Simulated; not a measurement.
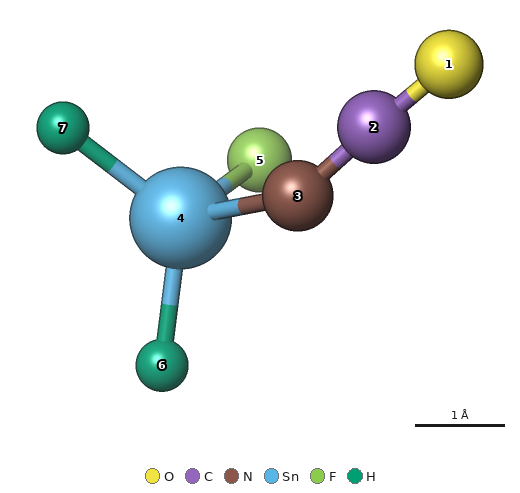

*The starting structure (ball-and-stick view, seen at a tilt; atoms are numbered from 1 in the order of the input). Sticks mark near contacts.*

Bond lengths as drawn: C–N 1.20 Å, C–O 1.16 Å, F–Sn 1.91 Å, H–Sn 1.69 Å and N–Sn 2.00 Å.

# CH2FNOSn: geometry relaxation

- system: CH2FNOSn, SMILES O=C=[N][SnH2][F]
- method: HF/3-21G, RHF

The geometry comes from this level: PBE0-D4/def2-TZVP. Figures and captions count atoms from 1; the log counts them from 0 in places.

Input file:
```yaml
crystal:
  periodic: [false, false, false]
  atoms:
    - {symbol: O, position_ang: [-0.221700, -2.869300, -0.931600]}
    - {symbol: C, position_ang: [-0.121500, -1.906800, -0.283800]}
    - {symbol: N, position_ang: [-0.020900, -0.958200, 0.449400]}
    - {symbol: Sn, position_ang: [0.157400, 1.031600, 0.318500]}
    - {symbol: F, position_ang: [-0.877100, 1.510000, -1.220100]}
    - {symbol: H, position_ang: [-0.618600, 1.696100, 1.665200]}
    - {symbol: H, position_ang: [1.763800, 1.428500, -0.043200]}
basis:
  gaussian: {orbitals: 3-21G.json}
magnetization: {spin_polarized: false}
hamiltonian: {xc: hf}
relax: {f_tol: 0.002}
output: {orbitals: {seedname: orbitals}}
```

Run on 1 thread of Arm Neoverse N1, 112 GiB of memory available, shared host.

Launched with:
```bash
dft run in.yaml --threads 1 --pin off --max-ram 3480MiB --events-out events.jsonl --progress --plain --runs-dir runs
```

What the program printed:
```
The last accepted step is kept in runs//last_step.txt (removed where the run ends without a failure and the disk answers)
Functional definition: HF
  name "HF"
  exchange = exact_x
  correlation = 0
968 factors; integrals over basis functions are off by at most 1.5e-4 eV
mean field evaluation 1: about -170422.4883 eV, gradient 4.3e1 eV
mean field evaluation 2: about -170422.6591 eV, gradient 4.4e1 eV
mean field evaluation 4: about -170426.1370 eV, gradient 2.6e0 eV
mean field evaluation 8: about -170426.1714 eV, gradient 4.4e-1 eV
mean field -170426.17201081 eV, -6263.0463023888 hartree, gradient 5.3e-5 eV, S^2 0.000000; 0 other end points of the search recorded, 0 dependent functions left out
the calculation of the forces begins
reference -170426.17201081 eV, -6263.0463023888 hartree; 41, 41 occupied and 32, 32 virtual orbitals, 968 factors
relax step   1: F+E_penalty+E_count = -170426.17201081 eV  Δ(F+E_penalty+E_count) = +0.000e0 eV  max|allowed force component| = 1.701e0 eV/Å  Δτ_max = 0.0000 Å  (39 SCF iters, accepted)
these checks for a lower state are left out or cut short: starts, cluster_reference, orbital_swaps, neighbouring_geometries, increment
968 factors; integrals over basis functions are off by at most 1.7e-4 eV
mean field evaluation 16: about -170426.2881 eV, gradient 1.1e0 eV
mean field -170426.29120768 eV, -6263.0506827932 hartree, gradient 9.1e-6 eV, S^2 0.000000; 0 other end points of the search recorded, 0 dependent functions left out
the calculation of the forces begins
reference -170426.29120768 eV, -6263.0506827932 hartree; 41, 41 occupied and 32, 32 virtual orbitals, 968 factors
relax step   2: F+E_penalty+E_count = -170426.29120768 eV  Δ(F+E_penalty+E_count) = -1.192e-1 eV  max|allowed force component| = 1.289e0 eV/Å  Δτ_max = 0.1244 Å  (40 SCF iters, accepted)
these checks for a lower state are left out or cut short: starts, cluster_reference, orbital_swaps, neighbouring_geometries, increment
968 factors; integrals over basis functions are off by at most 1.7e-4 eV
mean field -170426.38757757 eV, -6263.0542243212 hartree, gradient 9.0e-6 eV, S^2 0.000000; 0 other end points of the search recorded, 0 dependent functions left out
the calculation of the forces begins
reference -170426.38757757 eV, -6263.0542243212 hartree; 41, 41 occupied and 32, 32 virtual orbitals, 968 factors
relax step   3: F+E_penalty+E_count = -170426.38757757 eV  Δ(F+E_penalty+E_count) = -9.637e-2 eV  max|allowed force component| = 7.541e-1 eV/Å  Δτ_max = 0.1187 Å  (40 SCF iters, accepted)
these checks for a lower state are left out or cut short: starts, cluster_reference, orbital_swaps, neighbouring_geometries, increment
968 factors; integrals over basis functions are off by at most 1.6e-4 eV
mean field evaluation 32: about -170425.2709 eV, gradient 2.9e1 eV
mean field -170426.42869215 eV, -6263.0557352542 hartree, gradient 1.0e-5 eV, S^2 0.000000; 0 other end points of the search recorded, 0 dependent functions left out
the calculation of the forces begins
reference -170426.42869215 eV, -6263.0557352542 hartree; 41, 41 occupied and 32, 32 virtual orbitals, 968 factors
relax step   4: F+E_penalty+E_count = -170426.42869215 eV  Δ(F+E_penalty+E_count) = -4.111e-2 eV  max|allowed force component| = 2.364e0 eV/Å  Δτ_max = 0.1946 Å  (46 SCF iters, accepted)
these checks for a lower state are left out or cut short: starts, cluster_reference, orbital_swaps, neighbouring_geometries, increment
968 factors; integrals over basis functions are off by at most 1.6e-4 eV
mean field -170426.47729654 eV, -6263.0575214325 hartree, gradient 1.0e-5 eV, S^2 0.000000; 0 other end points of the search recorded, 0 dependent functions left out
the calculation of the forces begins
reference -170426.47729654 eV, -6263.0575214325 hartree; 41, 41 occupied and 32, 32 virtual orbitals, 968 factors
relax step   5: F+E_penalty+E_count = -170426.47729654 eV  Δ(F+E_penalty+E_count) = -4.860e-2 eV  max|allowed force component| = 2.482e0 eV/Å  Δτ_max = 0.0617 Å  (39 SCF iters, accepted)
these checks for a lower state are left out or cut short: starts, cluster_reference, orbital_swaps, neighbouring_geometries, increment
968 factors; integrals over basis functions are off by at most 1.6e-4 eV
mean field -170426.49512405 eV, -6263.0581765814 hartree, gradient 1.1e-5 eV, S^2 0.000000; 0 other end points of the search recorded, 0 dependent functions left out
the calculation of the forces begins
reference -170426.49512405 eV, -6263.0581765814 hartree; 41, 41 occupied and 32, 32 virtual orbitals, 968 factors
relax step   6: F+E_penalty+E_count = -170426.49512405 eV  Δ(F+E_penalty+E_count) = -1.783e-2 eV  max|allowed force component| = 1.277e0 eV/Å  Δτ_max = 0.0665 Å  (38 SCF iters, accepted)
these checks for a lower state are left out or cut short: starts, cluster_reference, orbital_swaps, neighbouring_geometries, increment
968 factors; integrals over basis functions are off by at most 1.7e-4 eV
mean field evaluation 64: about -170426.5010 eV, gradient 1.4e-2 eV
mean field -170426.50100712 eV, -6263.0583927801 hartree, gradient 1.1e-5 eV, S^2 0.000000; 0 other end points of the search recorded, 0 dependent functions left out
the calculation of the forces begins
reference -170426.50100712 eV, -6263.0583927801 hartree; 41, 41 occupied and 32, 32 virtual orbitals, 968 factors
relax step   7: F+E_penalty+E_count = -170426.50100712 eV  Δ(F+E_penalty+E_count) = -5.883e-3 eV  max|allowed force component| = 6.486e-2 eV/Å  Δτ_max = 0.0100 Å  (40 SCF iters, accepted)
these checks for a lower state are left out or cut short: starts, cluster_reference, orbital_swaps, neighbouring_geometries, increment
968 factors; integrals over basis functions are off by at most 1.6e-4 eV
mean field -170426.50117938 eV, -6263.0583991106 hartree, gradient 1.1e-5 eV, S^2 0.000000; 0 other end points of the search recorded, 0 dependent functions left out
the calculation of the forces begins
reference -170426.50117938 eV, -6263.0583991106 hartree; 41, 41 occupied and 32, 32 virtual orbitals, 968 factors
relax step   8: F+E_penalty+E_count = -170426.50117938 eV  Δ(F+E_penalty+E_count) = -1.723e-4 eV  max|allowed force component| = 7.873e-3 eV/Å  Δτ_max = 0.0081 Å  (41 SCF iters, accepted)
these checks for a lower state are left out or cut short: starts, cluster_reference, orbital_swaps, neighbouring_geometries, increment
968 factors; integrals over basis functions are off by at most 1.6e-4 eV
mean field -170426.50118586 eV, -6263.0583993489 hartree, gradient 1.1e-5 eV, S^2 0.000000; 0 other end points of the search recorded, 0 dependent functions left out
the calculation of the forces begins
reference -170426.50118586 eV, -6263.0583993489 hartree; 41, 41 occupied and 32, 32 virtual orbitals, 968 factors
relax step   9: F+E_penalty+E_count = -170426.50118586 eV  Δ(F+E_penalty+E_count) = -6.485e-6 eV  max|allowed force component| = 1.103e-3 eV/Å  Δτ_max = 0.0021 Å  (40 SCF iters, accepted)
968 factors; integrals over basis functions are off by at most 1.6e-4 eV
mean field evaluation 96: about -170422.9529 eV, gradient 4.3e1 eV
```

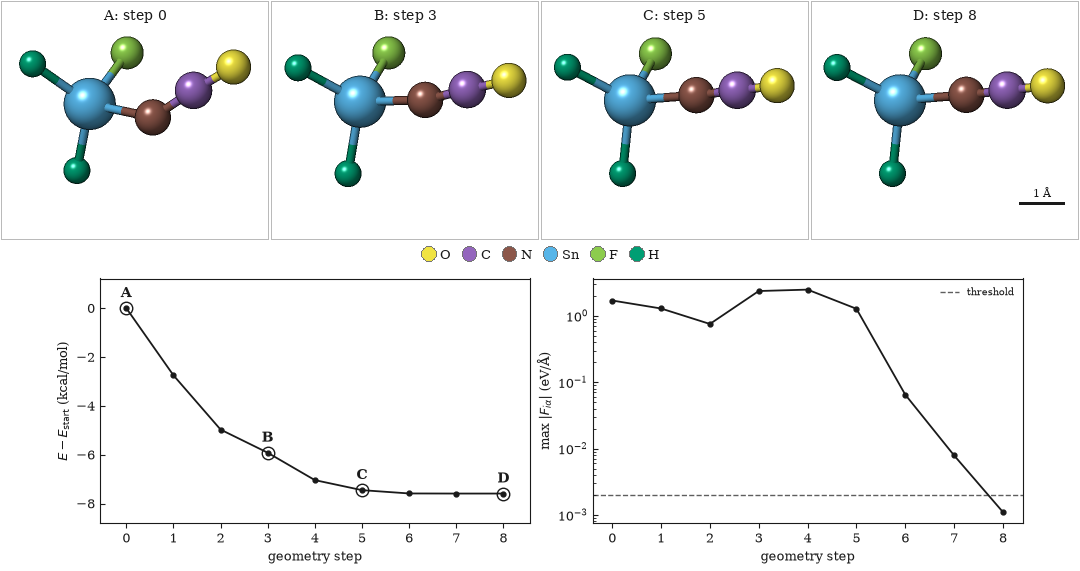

*Frames of the relaxation (ball-and-stick view, seen at a tilt) above the curves, on which the letters mark them (the first geometry is step 0 here and step 1 in the log).*

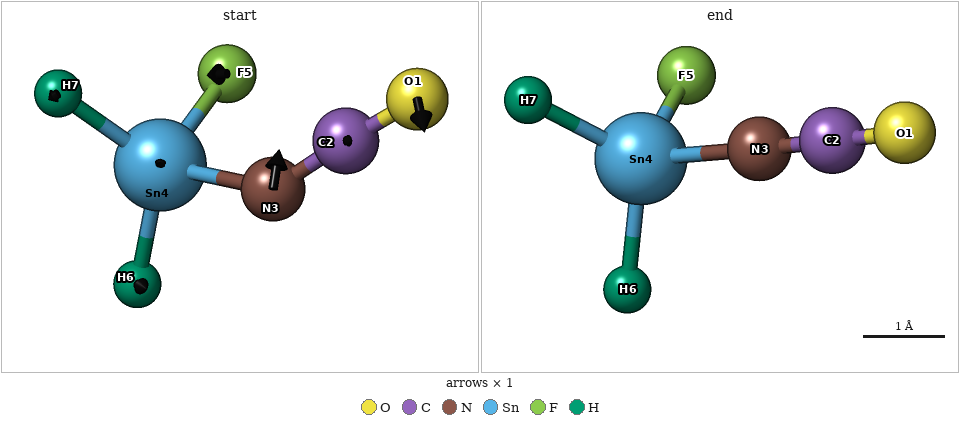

*Before (left) and after (right) the relaxation, at one scale (ball-and-stick view, seen at a tilt). The black arrows give the displacements, at true length.*

The largest move after the best rigid fit is that of N3, 0.53 Å. Largest moves by element: N 0.53 Å, O 0.51 Å, F 0.35 Å, H 0.23 Å, C 0.11 Å, Sn 0.10 Å. Among the contacts that change: N3–Sn4 2.002 → 1.965 Å, Sn4–H6 1.690 → 1.721 Å, Sn4–F5 1.915 → 1.889 Å, C2–N3 1.203 → 1.179 Å. Among the angles that change: C2–N3–Sn4 138.7° → 177.5°, H6–Sn4–H7 120.9° → 116.1°, O1–C2–N3 176.3° → 179.4°. Over 8 geometry steps the energy falls by 7.59 kcal/mol. Largest force component: 1.7 eV/Å at the start, 0.0011 eV/Å at the end. (Atoms are counted from 1 in the order of the input.)

```
mean field -170426.50118586 eV, -6263.0583993489 hartree, gradient 1.1e-5 eV, S^2 0.000000; 1 other end points of the search recorded, 0 dependent functions left out
the calculation of the forces begins
reference -170426.50118586 eV, -6263.0583993489 hartree; 41, 41 occupied and 32, 32 virtual orbitals, 968 factors
Total energy: -170426.50118586 eV, -6263.0583993489 hartree
Atom 0 at    -0.244153    -3.158423    -0.515895 Å, force    -0.000054    -0.000036    -0.000021 eV/Å
Atom 1 at    -0.131519    -2.011602    -0.300827 Å, force    -0.000115    -0.000095    -0.000046 eV/Å
Atom 2 at    -0.011576    -0.861110    -0.075100 Å, force     0.000061     0.000456    -0.000106 eV/Å
Atom 3 at     0.139305     1.074293     0.231175 Å, force     0.000775    -0.000508     0.001103 eV/Å
Atom 4 at    -0.861008     1.857034    -1.167420 Å, force    -0.000452     0.000089    -0.000640 eV/Å
Atom 5 at    -0.611920     1.477152     1.725763 Å, force     0.000166     0.000019    -0.000347 eV/Å
Atom 6 at     1.782271     1.554557     0.056704 Å, force    -0.000382     0.000076     0.000056 eV/Å
Dipole moment:     0.337063     0.489542     0.506300 e Å
```

Trajectory as extended XYZ (Å, eV, eV/Å), 9 frames, from step=1 to step=9:
```
7
Properties=species:S:1:pos:R:3:forces:R:3 step=1 energy=-170426.17201
O    -0.2217   -2.8693   -0.9316   -0.0262  -0.3190  -0.2783
C    -0.1215   -1.9068   -0.2838    0.0817   0.7958   1.5336
N    -0.0209   -0.9582    0.4494   -0.0500  -0.4760  -1.7012
Sn    0.1574    1.0316    0.3185   -0.7391  -0.1092  -0.4897
F    -0.8771    1.5100   -1.2201    0.3749  -0.2414   0.5363
H    -0.6186    1.6961    1.6652   -0.0661   0.2223   0.3821
H     1.7638    1.4285   -0.0432    0.4249   0.1275   0.0173
7
Properties=species:S:1:pos:R:3:forces:R:3 step=2 energy=-170426.29121
O    -0.2240   -2.9718   -0.8864    0.0375   0.2498   0.0704
C    -0.1296   -1.9519   -0.3163    0.0107   0.3864   1.0017
N    -0.0349   -0.9466    0.3263   -0.0439  -0.2531  -1.2893
Sn    0.1214    1.0492    0.2981    0.2641  -0.1897   0.4815
F    -0.8951    1.5041   -1.2294    0.0138   0.0750   0.0654
H    -0.5632    1.7624    1.7278    0.0209  -0.1959  -0.3091
H     1.7866    1.4865    0.0344   -0.3030  -0.0725  -0.0206
7
Properties=species:S:1:pos:R:3:forces:R:3 step=3 energy=-170426.38758
O    -0.2326   -3.0461   -0.7985    0.0792   0.7541   0.2633
C    -0.1318   -1.9724   -0.3203   -0.0858  -0.6943   0.2717
N    -0.0297   -0.9188    0.2110    0.0515   0.1947  -0.6096
Sn    0.1348    1.0599    0.2946    0.2472  -0.1830   0.4481
F    -0.8853    1.5817   -1.1981   -0.1289   0.1791  -0.2032
H    -0.5866    1.7162    1.7284    0.0753  -0.1807  -0.1966
H     1.7925    1.5114    0.0373   -0.2384  -0.0699   0.0262
7
Properties=species:S:1:pos:R:3:forces:R:3 step=4 energy=-170426.42869
O    -0.2389   -3.1564   -0.6384    0.2133   2.0192   0.5615
C    -0.1268   -2.0153   -0.3115    0.0283   0.3892   0.3619
N    -0.0099   -0.8737    0.0451   -0.3118  -2.3641  -0.9655
Sn    0.1246    1.0795    0.2579   -0.0149   0.0735  -0.0716
F    -0.8730    1.7750   -1.1989    0.1131  -0.0875   0.2466
H    -0.5865    1.5922    1.7430   -0.0457  -0.0670  -0.1073
H     1.7720    1.5306    0.0572    0.0179   0.0367  -0.0256
7
Properties=species:S:1:pos:R:3:forces:R:3 step=5 energy=-170426.47730
O    -0.2366   -3.1455   -0.5831    0.1129   1.1846   0.2510
C    -0.1293   -1.9976   -0.3039   -0.2471  -2.4817  -0.4412
N    -0.0188   -0.8753   -0.0042    0.1343   1.3354   0.1323
Sn    0.1387    1.0722    0.2425   -0.1341   0.0533  -0.0115
F    -0.8742    1.8071   -1.1802    0.1197  -0.0706   0.1287
H    -0.6021    1.5350    1.7262    0.0011  -0.0287  -0.0262
H     1.7836    1.5361    0.0572    0.0131   0.0077  -0.0332
7
Properties=species:S:1:pos:R:3:forces:R:3 step=6 energy=-170426.49512
O    -0.2366   -3.1510   -0.5173   -0.0930  -1.0038  -0.1856
C    -0.1303   -2.0144   -0.2993    0.1106   1.2772   0.2375
N    -0.0162   -0.8608   -0.0692   -0.0143  -0.1822  -0.0494
Sn    0.1381    1.0776    0.2322   -0.0228  -0.1490  -0.0409
F    -0.8607    1.8626   -1.1665    0.0024   0.0008   0.0015
H    -0.6158    1.4759    1.7242   -0.0026   0.0272   0.0283
H     1.7830    1.5421    0.0502    0.0197   0.0298   0.0084
7
Properties=species:S:1:pos:R:3:forces:R:3 step=7 energy=-170426.50101
O    -0.2394   -3.1599   -0.5138   -0.0001  -0.0018   0.0007
C    -0.1305   -2.0126   -0.2998   -0.0052  -0.0140  -0.0051
N    -0.0146   -0.8616   -0.0752   -0.0071  -0.0122  -0.0107
Sn    0.1368    1.0725    0.2300    0.0116   0.0649   0.0049
F    -0.8590    1.8669   -1.1662    0.0042  -0.0276   0.0142
H    -0.6130    1.4767    1.7258    0.0039  -0.0054  -0.0102
H     1.7812    1.5498    0.0537   -0.0074  -0.0038   0.0062
7
Properties=species:S:1:pos:R:3:forces:R:3 step=8 energy=-170426.50118
O    -0.2431   -3.1588   -0.5156   -0.0003  -0.0007  -0.0004
C    -0.1313   -2.0119   -0.3006   -0.0010  -0.0032  -0.0001
N    -0.0122   -0.8613   -0.0750    0.0002   0.0079  -0.0014
Sn    0.1390    1.0742    0.2310   -0.0028   0.0015  -0.0033
F    -0.8608    1.8591   -1.1670    0.0025  -0.0059   0.0031
H    -0.6123    1.4771    1.7254    0.0006  -0.0001   0.0012
H     1.7822    1.5535    0.0561    0.0008   0.0005   0.0009
7
Properties=species:S:1:pos:R:3:forces:R:3 step=9 energy=-170426.50119
O    -0.2442   -3.1584   -0.5159   -0.0001   0.0000   0.0000
C    -0.1315   -2.0116   -0.3008   -0.0001  -0.0001   0.0000
N    -0.0116   -0.8611   -0.0751    0.0001   0.0005  -0.0001
Sn    0.1393    1.0743    0.2312    0.0008  -0.0005   0.0011
F    -0.8610    1.8570   -1.1674   -0.0005   0.0001  -0.0006
H    -0.6119    1.4772    1.7258    0.0002   0.0000  -0.0003
H     1.7823    1.5546    0.0567   -0.0004   0.0001   0.0001
```

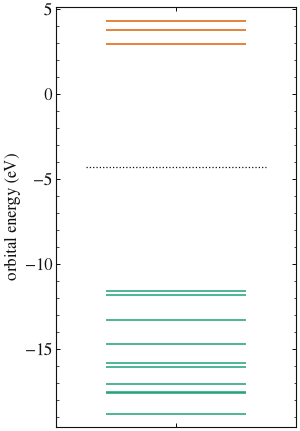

*Orbital energies near the frontier; the dotted line parts filled from empty levels, and levels within 0.02 eV of each other stand side by side.*

Highest filled −11.59 eV, lowest empty 2.96 eV, 14.55 eV apart.

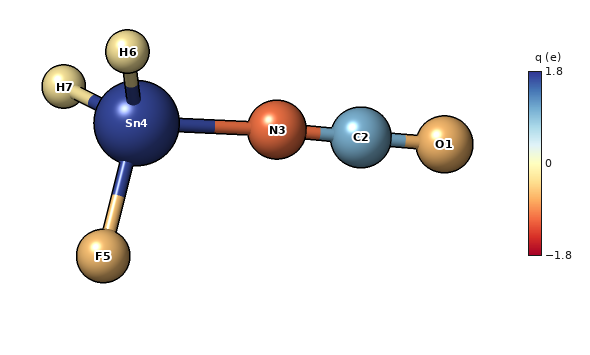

*Mulliken charges, as the colour of each atom (ball-and-stick view, seen at a tilt; atoms are numbered from 1 in the order of the input; Mulliken charges depend strongly on the basis).*

By element: O −0.60, C +1.01, N −1.04, Sn +1.68, F −0.55 and H −0.25 e.

Key numbers:

```csv
quantity,value
outcome,converged
total energy,−6263.058399 hartree
basis functions,73
largest force,0.001 eV/Å
SCF solution under orbital rotations,stable
HOMO,−11.59 eV
LUMO,2.96 eV
dipole moment,3.75 D
wall time,49 s
peak memory,0.17 GiB
```
